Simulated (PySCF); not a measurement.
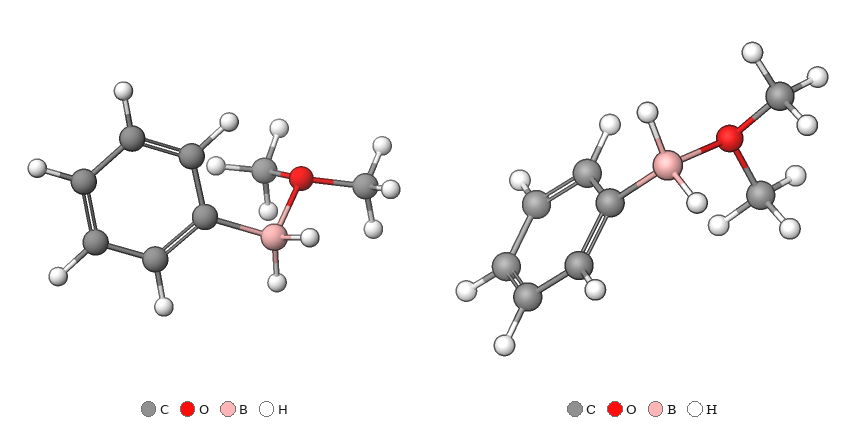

Both panels show the same species.

Computed geometry: GFN2-xTB optimisation. No frequency run is at hand to confirm it as a minimum.

> Give the formula.

C8H13BO, 23 atoms: 8 carbon, 13 hydrogen, 1 boron and 1 oxygen.

> Does it have rings?

Independent rings (smallest set): 1 of 6 members, 1 of them aromatic.

> What is its SMILES?

C[O+](C)[BH2-]c1ccccc1

The parts below concern this one geometry. Atoms keep their numbers from picture to picture.

**Symmetry**

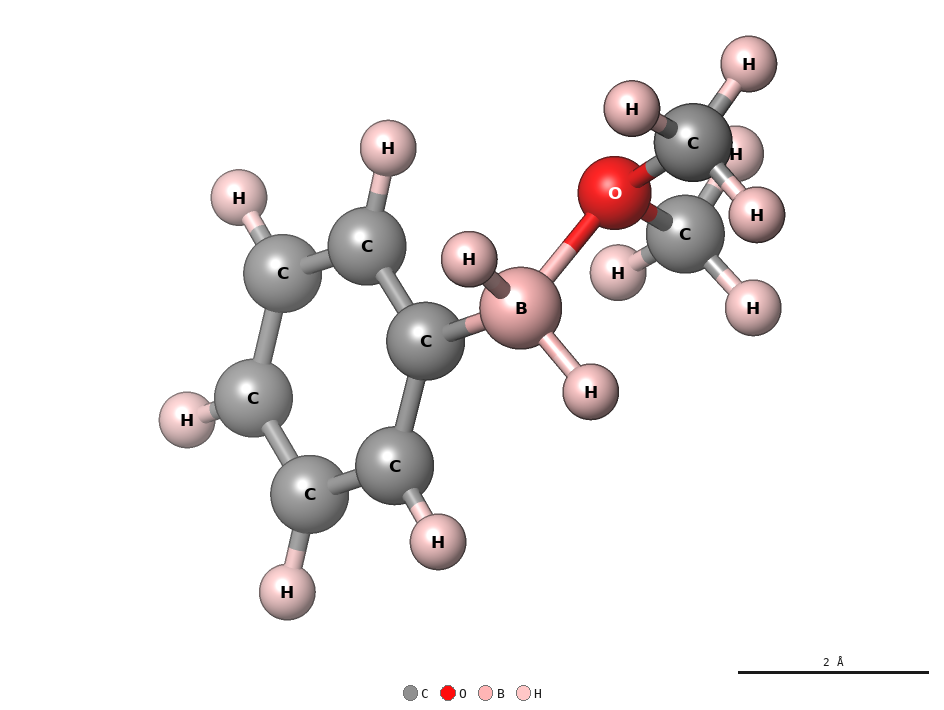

Distant atoms are faded towards the background colour. No frequency run is at hand to confirm it as a minimum. Masses are those of the most abundant isotopes; constants are for the rigid equilibrium geometry.

> Classify the rotor and give the rotational constants (GHz).

An asymmetric top (C1): A = 3.23, B = 0.722, C = 0.675 GHz. Ray's parameter κ is −0.96, close to the prolate limit.

**Bond orders**

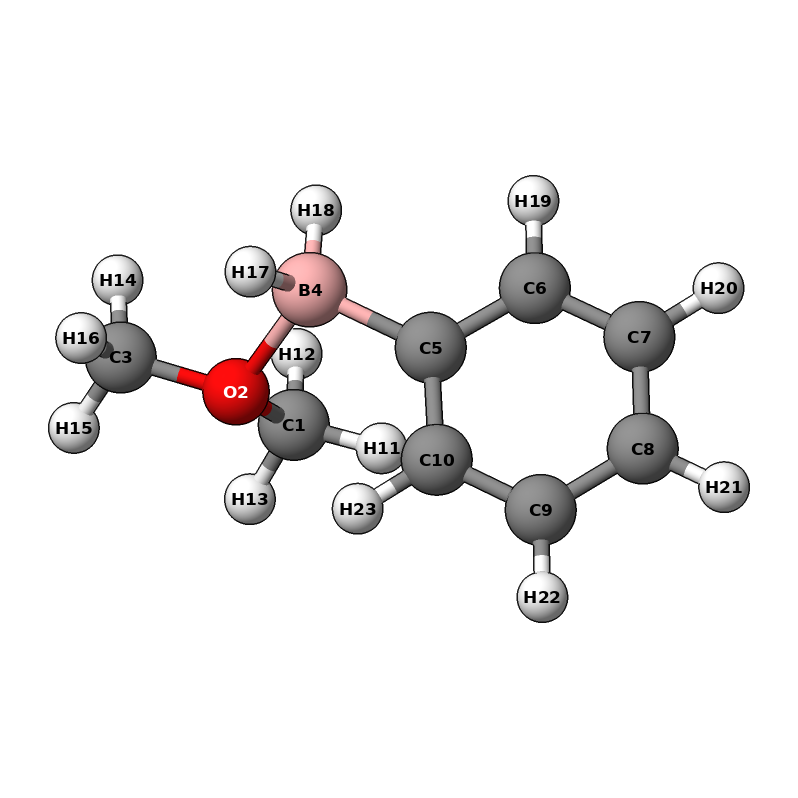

Every bond is drawn as one stick. No frequency run is at hand to confirm it as a minimum. Computed with PBE0/pcSseg-1 (PySCF 2.14.0).

List the Mayer bond orders of C1–O2, O2–C3, O2–B4, B4–C5, C5–C6, C5–C10, C6–C7, C7–C8, C8–C9, C9–C10 (bonds between heavy atoms, one of each equivalent set).

| bond | Mayer order | length (Å) |
| --- | --- | --- |
| C1–O2 | 0.84 | 1.415 |
| O2–C3 | 0.85 | 1.414 |
| O2–B4 | 0.42 | 1.676 |
| B4–C5 | 0.88 | 1.600 |
| C5–C6 | 1.46 | 1.393 |
| C5–C10 | 1.39 | 1.396 |
| C6–C7 | 1.44 | 1.384 |
| C7–C8 | 1.43 | 1.384 |
| C8–C9 | 1.42 | 1.385 |
| C9–C10 | 1.45 | 1.383 |

**Electronic properties**

No frequency run is at hand to confirm it as a minimum. Level of theory: PBE0/pcSseg-1, gas phase (PySCF 2.14.0).

What does the calculation give?

- dipole moment: 4.90 D
- HOMO energy (Kohn–Sham orbital): −6.52 eV
- LUMO energy (Kohn–Sham orbital): 0.14 eV
- HOMO–LUMO gap: 6.67 eV

**NMR shielding**

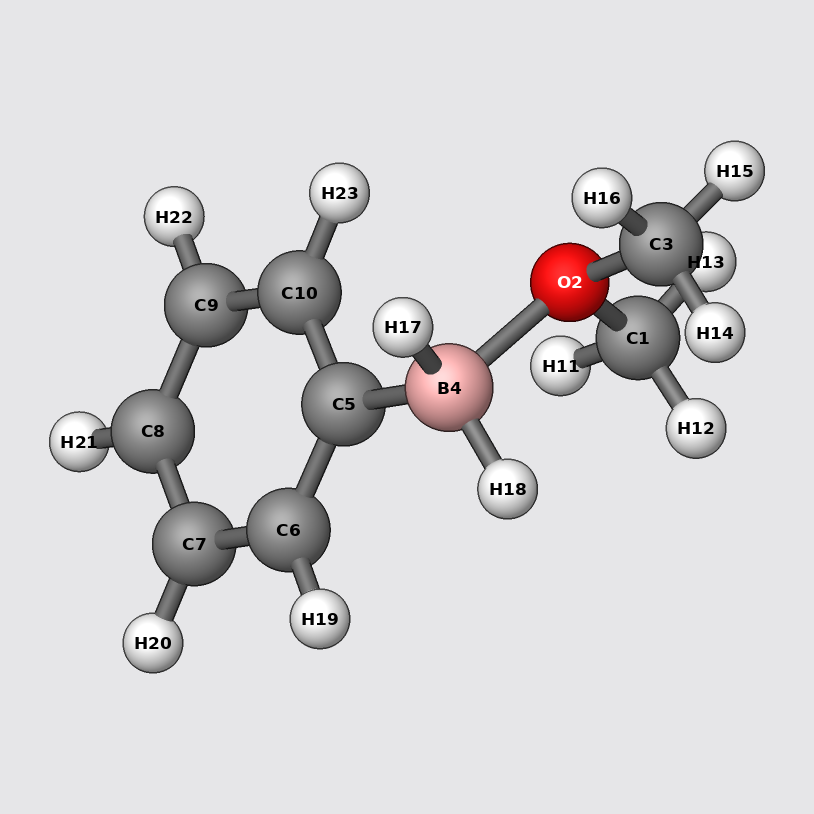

No frequency run is at hand to confirm it as a minimum. Level of theory: GIAO PBE0/pcSseg-1 NMR shielding, non-relativistic, gas phase (PySCF 2.14.0). Principal shieldings σ11 ≤ σ22 ≤ σ33, span Ω = σ33 − σ11, skew κ = 3(σiso − σ22)/Ω.

Give the shielding tensors of the O atoms.

```json
{"atom": "O2", "σ11": "291.3", "σ22": "329.0", "σ33": "343.6", "σiso": "321.3", "Ω": "52.3", "κ": "−0.44"}
```

Shieldings and span in ppm.

**Charges**

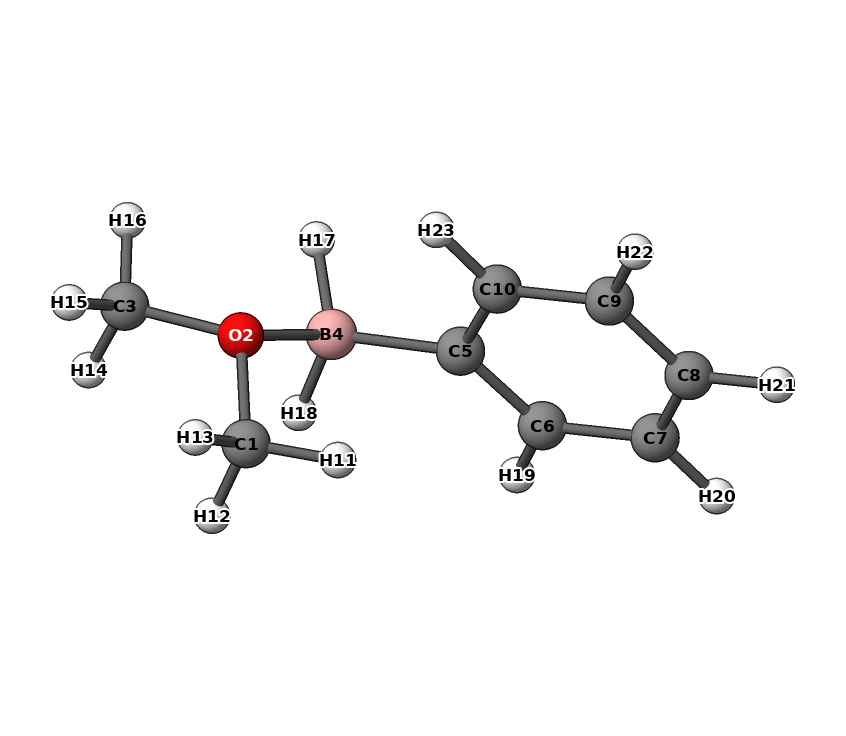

The questions are on Mulliken charges. No frequency run is at hand to confirm it as a minimum. Method: PBE0/pcSseg-1, gas phase (PySCF 2.14.0).

Give the Mulliken charges atom by atom.

```json
{"atom": "C1", "value (e)": "−0.05"}
{"atom": "O2", "value (e)": "−0.53"}
{"atom": "C3", "value (e)": "−0.03"}
{"atom": "B4", "value (e)": "0.26"}
{"atom": "C5", "value (e)": "−0.32"}
{"atom": "C6", "value (e)": "−0.10"}
{"atom": "C7", "value (e)": "−0.07"}
{"atom": "C8", "value (e)": "−0.10"}
{"atom": "C9", "value (e)": "−0.06"}
{"atom": "C10", "value (e)": "−0.10"}
{"atom": "H11", "value (e)": "0.18"}
{"atom": "H12", "value (e)": "0.12"}
{"atom": "H13", "value (e)": "0.13"}
{"atom": "H14", "value (e)": "0.13"}
{"atom": "H15", "value (e)": "0.13"}
{"atom": "H16", "value (e)": "0.16"}
{"atom": "H17", "value (e)": "−0.05"}
{"atom": "H18", "value (e)": "−0.07"}
{"atom": "H19", "value (e)": "0.06"}
{"atom": "H20", "value (e)": "0.08"}
{"atom": "H21", "value (e)": "0.08"}
{"atom": "H22", "value (e)": "0.08"}
{"atom": "H23", "value (e)": "0.06"}
```

Mulliken values depend strongly on the basis set and can even reverse the polarity of a bond. The geometry is semi-empirical. Around B such bond lengths and angles can be off by a tenth of an ångström or more and by several degrees, and values that hang on the shape move with them.

Time and hardware: the PBE0/pcSseg-1 NMR shielding run behind this (23 atoms in its input) needed 93 s on one thread (processor not recorded).
